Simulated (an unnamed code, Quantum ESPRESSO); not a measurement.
# CO in line between two C chains: ballistic transmission, part 2 of 4

Aim: the zero-bias transmission with pwcond for this junction: CO in line between two C chains.

Quantum ESPRESSO 7.5; plane-wave DFT, PBE, GBRV ultrasoft pseudopotentials; cross-check by the unnamed code with PAW datasets.

So far. Step 2 (SCF with pw.x): The run needed 19 iterations to bring the estimated error under 1e-07 Ry; the largest force on any atom, held or free, is 10.10 eV/Å.

### 3. Transmission with pwcond.x

Level of this step: transmission by pwcond, lead and junction from one cell; plane-wave DFT, PBE, GBRV ultrasoft pseudopotentials (Quantum ESPRESSO).

prefixt takes both regions from one run: the lead from 0 to bdl, the scattering region from bdl to bds (units of alat). ikind = 1 puts the same lead on both sides. The program's T_tot counts both spins in a run without spin; the tables below give T per spin.

Contents of cond.in:

```
&inputcond
  outdir = './out'
  prefixt = 'scf'
  tran_file = 'cond.dat'
  bdl = 0.6826666667
  bds = 2.3586533333
  ikind = 1
  ewind = 4.0
  epsproj = 1e-05
  nz1 = 7
  energy0 = 2.0
  denergy = -0.1
/
1
  0.00000000 0.00000000 1.00000000
41
```

Command:

```console
> OMP_NUM_THREADS=1 mpirun -n 2 pwcond.x -in cond.in > cond.out
```

What it wrote:

```text
[banner, memory and clock lines left out]
Program PWCOND v.7.5 starts

          URL

     ./out/scf.save/

     IMPORTANT: XC functional enforced from input :
     Exchange-correlation= PBE
                           (   1   4   3   4   0   0   0)
     Any further DFT definition will be discarded
     Please, verify this is what you really want

     negative rho (up, down):  1.214E-03 0.000E+00
     Reading collected, re-writing distributed wavefunctions

===== INPUT FILE containing all the regions =====

     GEOMETRY:

     lattice parameter (alat)  =      14.1729  a.u.
     the volume                =    6714.9766 (a.u.)^3
     the cross section         =     200.8724 (a.u.)^2
     l of the unit cell        =       2.3587 (alat)
     number of atoms/cell      =           14
     number of atomic types    =            2

     crystal axes: (cart. coord. in units of alat)
               a(1) = (  1.0000  0.0000  0.0000 )
               a(2) = (  0.0000  1.0000  0.0000 )
               a(3) = (  0.0000  0.0000  2.3587 )

   Cartesian axes

     site n.     atom                  positions (alat units)
          1        C      tau(  1)=(  0.5000  0.5000  2.3587  )
          2        C      tau(  2)=(  0.5000  0.5000  0.1707  )
          3        C      tau(  3)=(  0.5000  0.5000  0.3413  )
          4        C      tau(  4)=(  0.5000  0.5000  0.5120  )
          5        C      tau(  5)=(  0.5000  0.5000  0.6827  )
          6        C      tau(  6)=(  0.5000  0.5000  0.8533  )
          7        C      tau(  7)=(  0.5000  0.5000  1.0240  )
          8        O      tau(  8)=(  0.5000  0.5000  1.1787  )
          9        C      tau(  9)=(  0.5000  0.5000  1.3347  )
         10        C      tau( 10)=(  0.5000  0.5000  1.5053  )
         11        C      tau( 11)=(  0.5000  0.5000  1.6760  )
         12        C      tau( 12)=(  0.5000  0.5000  1.8467  )
         13        C      tau( 13)=(  0.5000  0.5000  2.0173  )
         14        C      tau( 14)=(  0.5000  0.5000  2.1880  )

     nr1s                      =           54
     nr2s                      =           54
     nr3s                      =          125
     nr1sx                     =           54
     nr2sx                     =           54
     nr3sx                     =          125
     nr1                       =           60
     nr2                       =           60
     nr3                       =          144
     nr1x                      =           60
     nr2x                      =           60
     nr3x                      =          144

 _______________________________
  Radii of nonlocal spheres:

     type       ibeta     ang. mom.          radius (alat units)
       C          1         0                    0.0930
       C          2         0                    0.0930
       C          3         1                    0.0930
       C          4         1                    0.0930
       O          1         0                    0.0884
       O          2         0                    0.0884
       O          3         1                    0.0884
       O          4         1                    0.0884
       O          5         2                    0.0884
----- General information -----

--- T calc. with identical leads (ikind=1) ---

     nrx                       =           54
     nry                       =           54
     nz1                       =            7

     energy0               =         2.0E+00
     denergy               =        -1.0E-01
     nenergy               =         41
     ecut2d                =         3.4E+01
     ewind                 =         4.0E+00
     epsproj               =         1.0E-05

     number of k_|| points=    1
                       cryst. coord.
        k(    1) = (   0.0000000   0.0000000), wk =   1.0000000
----- Information about left/right lead -----

     nocros                   =            8
     noins                    =           24
     norb                     =           40
     norbf                    =           93
     nrz                      =           36

      iorb      type   ibeta   ang. mom.   m       position (alat)
        1        1       1        0        1   taunew(   1)=(  0.5000  0.5000  0.0000)
        2        1       2        0        1   taunew(   2)=(  0.5000  0.5000  0.0000)
        3        1       3        1        1   taunew(   3)=(  0.5000  0.5000  0.0000)
        4        1       3        1        2   taunew(   4)=(  0.5000  0.5000  0.0000)
        5        1       3        1        3   taunew(   5)=(  0.5000  0.5000  0.0000)
        6        1       4        1        1   taunew(   6)=(  0.5000  0.5000  0.0000)
        7        1       4        1        2   taunew(   7)=(  0.5000  0.5000  0.0000)
        8        1       4        1        3   taunew(   8)=(  0.5000  0.5000  0.0000)
        9        1       1        0        1   taunew(   9)=(  0.5000  0.5000  0.1707)
       10        1       2        0        1   taunew(  10)=(  0.5000  0.5000  0.1707)
       11        1       3        1        1   taunew(  11)=(  0.5000  0.5000  0.1707)
       12        1       3        1        2   taunew(  12)=(  0.5000  0.5000  0.1707)
       13        1       3        1        3   taunew(  13)=(  0.5000  0.5000  0.1707)
       14        1       4        1        1   taunew(  14)=(  0.5000  0.5000  0.1707)
       15        1       4        1        2   taunew(  15)=(  0.5000  0.5000  0.1707)
       16        1       4        1        3   taunew(  16)=(  0.5000  0.5000  0.1707)
       17        1       1        0        1   taunew(  17)=(  0.5000  0.5000  0.3413)
       18        1       2        0        1   taunew(  18)=(  0.5000  0.5000  0.3413)
       19        1       3        1        1   taunew(  19)=(  0.5000  0.5000  0.3413)
       20        1       3        1        2   taunew(  20)=(  0.5000  0.5000  0.3413)
       21        1       3        1        3   taunew(  21)=(  0.5000  0.5000  0.3413)
       22        1       4        1        1   taunew(  22)=(  0.5000  0.5000  0.3413)
       23        1       4        1        2   taunew(  23)=(  0.5000  0.5000  0.3413)
       24        1       4        1        3   taunew(  24)=(  0.5000  0.5000  0.3413)
       25        1       1        0        1   taunew(  25)=(  0.5000  0.5000  0.5120)
       26        1       2        0        1   taunew(  26)=(  0.5000  0.5000  0.5120)
       27        1       3        1        1   taunew(  27)=(  0.5000  0.5000  0.5120)
       28        1       3        1        2   taunew(  28)=(  0.5000  0.5000  0.5120)
       29        1       3        1        3   taunew(  29)=(  0.5000  0.5000  0.5120)
[...]
76        1       4        1        2   taunew(  76)=(  0.5000  0.5000  1.3347)
       77        1       4        1        3   taunew(  77)=(  0.5000  0.5000  1.3347)
       78        1       1        0        1   taunew(  78)=(  0.5000  0.5000  1.5053)
       79        1       2        0        1   taunew(  79)=(  0.5000  0.5000  1.5053)
       80        1       3        1        1   taunew(  80)=(  0.5000  0.5000  1.5053)
       81        1       3        1        2   taunew(  81)=(  0.5000  0.5000  1.5053)
       82        1       3        1        3   taunew(  82)=(  0.5000  0.5000  1.5053)
       83        1       4        1        1   taunew(  83)=(  0.5000  0.5000  1.5053)
       84        1       4        1        2   taunew(  84)=(  0.5000  0.5000  1.5053)
       85        1       4        1        3   taunew(  85)=(  0.5000  0.5000  1.5053)
       86        1       1        0        1   taunew(  86)=(  0.5000  0.5000  1.6760)
       87        1       2        0        1   taunew(  87)=(  0.5000  0.5000  1.6760)
       88        1       3        1        1   taunew(  88)=(  0.5000  0.5000  1.6760)
       89        1       3        1        2   taunew(  89)=(  0.5000  0.5000  1.6760)
       90        1       3        1        3   taunew(  90)=(  0.5000  0.5000  1.6760)
       91        1       4        1        1   taunew(  91)=(  0.5000  0.5000  1.6760)
       92        1       4        1        2   taunew(  92)=(  0.5000  0.5000  1.6760)
       93        1       4        1        3   taunew(  93)=(  0.5000  0.5000  1.6760)
 ngper, shell number =          545          70
 ngper, n2d =          545         125
---  E-Ef =    2.0000000  k =    0.0000000   0.0000000
---  ie =          1  ik =          1
 Nchannels of the left tip =            2
 Right moving states:
   k1(2pi/a)   k2(2pi/a)   E-Ef (eV)
   0.1695512  -0.0000060   2.0000000
   0.1695512  -0.0000060   2.0000000
 Left moving states:
   k1(2pi/a)   k2(2pi/a)   E-Ef (eV)
  -0.1695512  -0.0000060   2.0000000
  -0.1695512  -0.0000060   2.0000000

 to transmit
 Band j to band i transmissions and reflections:
    j         i     |T_ij|^2    |R_ij|^2

    1 -->     1     0.75294     0.00026
    1 -->     2     0.00000     0.24680
   Total T_j, R_j =    0.75294  0.24706

    2 -->     1     0.00000     0.24680
    2 -->     2     0.75294     0.00026
   Total T_j, R_j =    0.75294  0.24706

E-Ef(ev), T(x2 spins) =    2.0000000   3.0117748
---  E-Ef =    1.9000000  k =    0.0000000   0.0000000
---  ie =          2  ik =          1
 Nchannels of the left tip =            2
 Right moving states:
   k1(2pi/a)   k2(2pi/a)   E-Ef (eV)
   0.1611669  -0.0000059   1.9000000
   0.1611669  -0.0000059   1.9000000
 Left moving states:
   k1(2pi/a)   k2(2pi/a)   E-Ef (eV)
  -0.1611669  -0.0000059   1.9000000
  -0.1611669  -0.0000059   1.9000000

 to transmit
 Band j to band i transmissions and reflections:
    j         i     |T_ij|^2    |R_ij|^2

    1 -->     1     0.75647     0.00027
    1 -->     2     0.00000     0.24326
   Total T_j, R_j =    0.75647  0.24353

    2 -->     1     0.00000     0.24326
    2 -->     2     0.75647     0.00027
   Total T_j, R_j =    0.75647  0.24353

E-Ef(ev), T(x2 spins) =    1.9000000   3.0258670
---  E-Ef =    1.8000000  k =    0.0000000   0.0000000
---  ie =          3  ik =          1
 Nchannels of the left tip =            2
 Right moving states:
   k1(2pi/a)   k2(2pi/a)   E-Ef (eV)
   0.1527334  -0.0000059   1.8000000
   0.1527334  -0.0000059   1.8000000
 Left moving states:
   k1(2pi/a)   k2(2pi/a)   E-Ef (eV)
  -0.1527334  -0.0000059   1.8000000
  -0.1527334  -0.0000059   1.8000000

 to transmit
 Band j to band i transmissions and reflections:
    j         i     |T_ij|^2    |R_ij|^2

    1 -->     1     0.75989     0.00029
    1 -->     2     0.00000     0.23982
   Total T_j, R_j =    0.75989  0.24011

    2 -->     1     0.00000     0.23982
    2 -->     2     0.75989     0.00029
   Total T_j, R_j =    0.75989  0.24011

E-Ef(ev), T(x2 spins) =    1.8000000   3.0395473
[... further energies and points left out ...]
---  E-Ef =   -1.8000000  k =    0.0000000   0.0000000
---  ie =         39  ik =          1
 Nchannels of the left tip =            2
 Right moving states:
   k1(2pi/a)   k2(2pi/a)   E-Ef (eV)
  -0.1997189  -0.0000055  -1.8000000
  -0.1997189  -0.0000055  -1.8000000
 Left moving states:
   k1(2pi/a)   k2(2pi/a)   E-Ef (eV)
   0.1997189  -0.0000055  -1.8000000
   0.1997189  -0.0000055  -1.8000000

 to transmit
 Band j to band i transmissions and reflections:
    j         i     |T_ij|^2    |R_ij|^2

    1 -->     1     0.78211     0.00002
    1 -->     2     0.00000     0.21787
   Total T_j, R_j =    0.78211  0.21789

    2 -->     1     0.00000     0.21787
    2 -->     2     0.78211     0.00002
   Total T_j, R_j =    0.78211  0.21789

E-Ef(ev), T(x2 spins) =   -1.8000000   3.1284261
---  E-Ef =   -1.9000000  k =    0.0000000   0.0000000
---  ie =         40  ik =          1
 Nchannels of the left tip =            2
 Right moving states:
   k1(2pi/a)   k2(2pi/a)   E-Ef (eV)
  -0.2115595  -0.0000054  -1.9000000
  -0.2115595  -0.0000054  -1.9000000
 Left moving states:
   k1(2pi/a)   k2(2pi/a)   E-Ef (eV)
   0.2115595  -0.0000054  -1.9000000
   0.2115595  -0.0000054  -1.9000000

 to transmit
 Band j to band i transmissions and reflections:
    j         i     |T_ij|^2    |R_ij|^2

    1 -->     1     0.77919     0.00002
    1 -->     2     0.00000     0.22079
   Total T_j, R_j =    0.77919  0.22081

    2 -->     1     0.00000     0.22079
    2 -->     2     0.77919     0.00002
   Total T_j, R_j =    0.77919  0.22081

E-Ef(ev), T(x2 spins) =   -1.9000000   3.1167621
---  E-Ef =   -2.0000000  k =    0.0000000   0.0000000
---  ie =         41  ik =          1
 Nchannels of the left tip =            2
 Right moving states:
   k1(2pi/a)   k2(2pi/a)   E-Ef (eV)
  -0.2235722  -0.0000054  -2.0000000
  -0.2235722  -0.0000054  -2.0000000
 Left moving states:
   k1(2pi/a)   k2(2pi/a)   E-Ef (eV)
   0.2235722  -0.0000054  -2.0000000
   0.2235722  -0.0000054  -2.0000000

 to transmit
 Band j to band i transmissions and reflections:
    j         i     |T_ij|^2    |R_ij|^2

    1 -->     1     0.77612     0.00001
    1 -->     2     0.00000     0.22387
   Total T_j, R_j =    0.77612  0.22388

    2 -->     1     0.00000     0.22387
    2 -->     2     0.77612     0.00001
   Total T_j, R_j =    0.77612  0.22388

E-Ef(ev), T(x2 spins) =   -2.0000000   3.1044704
   T_tot     2.00000      0.30118E+01
   T_tot     1.90000      0.30259E+01
   T_tot     1.80000      0.30395E+01
   T_tot     1.70000      0.30527E+01
   T_tot     1.60000      0.30653E+01
   T_tot     1.50000      0.30772E+01
   T_tot     1.40000      0.30883E+01
   T_tot     1.30000      0.30985E+01
   T_tot     1.20000      0.31075E+01
   T_tot     1.10000      0.31154E+01
   T_tot     1.00000      0.31219E+01
   T_tot     0.90000      0.31268E+01
   T_tot     0.80000      0.31296E+01
   T_tot     0.70000      0.31300E+01
   T_tot     0.60000      0.31269E+01
   T_tot     0.50000      0.31185E+01
   T_tot     0.40000      0.31004E+01
   T_tot     0.30000      0.30595E+01
   T_tot     0.20000      0.29300E+01
   T_tot     0.10000      0.00000E+00
   T_tot    -0.00000      0.34534E+01
   T_tot    -0.10000      0.33259E+01
   T_tot    -0.20000      0.32821E+01
   T_tot    -0.30000      0.32593E+01
   T_tot    -0.40000      0.32446E+01
   T_tot    -0.50000      0.32339E+01
   T_tot    -0.60000      0.32252E+01
   T_tot    -0.70000      0.32176E+01
   T_tot    -0.80000      0.32106E+01
   T_tot    -0.90000      0.32039E+01
   T_tot    -1.00000      0.31973E+01
   T_tot    -1.10000      0.31905E+01
   T_tot    -1.20000      0.31833E+01
   T_tot    -1.30000      0.31758E+01
   T_tot    -1.40000      0.31677E+01
   T_tot    -1.50000      0.31590E+01
   T_tot    -1.60000      0.31496E+01
   T_tot    -1.70000      0.31394E+01
   T_tot    -1.80000      0.31284E+01
   T_tot    -1.90000      0.31168E+01
   T_tot    -2.00000      0.31045E+01

Note: The following floating-point exceptions are signalling: IEEE_UNDERFLOW_FLAG
Note: The following floating-point exceptions are signalling: IEEE_UNDERFLOW_FLAG
```

This step gave:

| Property | Result |
| --- | --- |
| lead channels at the Fermi level, one spin | 2 |
| transmission at the Fermi level, one spin | 1.727 |
| conductance | 1.727 G₀ |

Per spin. Table of open channels by energy, zero at the Fermi level:

```
energy (eV)  open channels
      -2.00              2
      -1.70              2
      -1.40              2
      -1.10              2
      -0.80              2
      -0.50              2
      -0.20              2
       0.00              2
       0.20              2
       0.50              2
       0.80              2
       1.10              2
       1.40              2
       1.70              2
       2.00              2
```

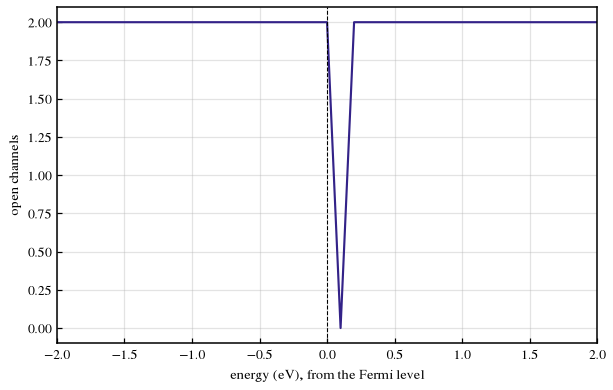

Open channels, plotted against energy.

Per spin. Transmission against energy, zero at the Fermi level:

```
energy (eV)  transmission
      -2.00          1.55
      -1.80          1.56
      -1.50          1.58
      -1.30          1.59
      -1.10          1.60
      -0.80          1.61
      -0.60          1.61
      -0.40          1.62
      -0.10          1.66
       0.00          1.73
       0.10             0
       0.40          1.55
       0.60          1.56
       0.70          1.57
       0.80          1.56
       1.10          1.56
       1.30          1.55
       1.50          1.54
       1.80          1.52
       2.00          1.51
```

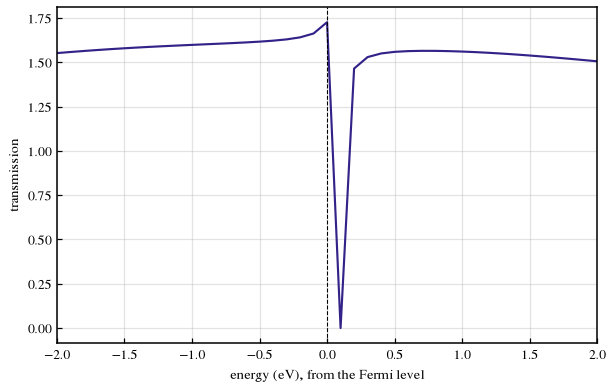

Transmission, plotted against energy.

At no point does T exceed the number of channels. That doesn't clear the run: at some energies its lead has fewer channels than the second code's.

(Continued in part 3 of 4.)

[Logs are printed without paths, hosts, clocks, repeated set-up lines and the standing remarks that a program may print on its own settings, such as how far it seeks lower states.]

[Hosts, paths, dates, database ids (printed as entryN), source tags and the programs' standing remarks are cut or masked in the printed files.]

[Maps of the electrostatic potential energy from the unnamed code leave out the sawtooth potential of an applied field or a dipole correction, so their vacuum need not be flat; planar profiles and work functions include it.]
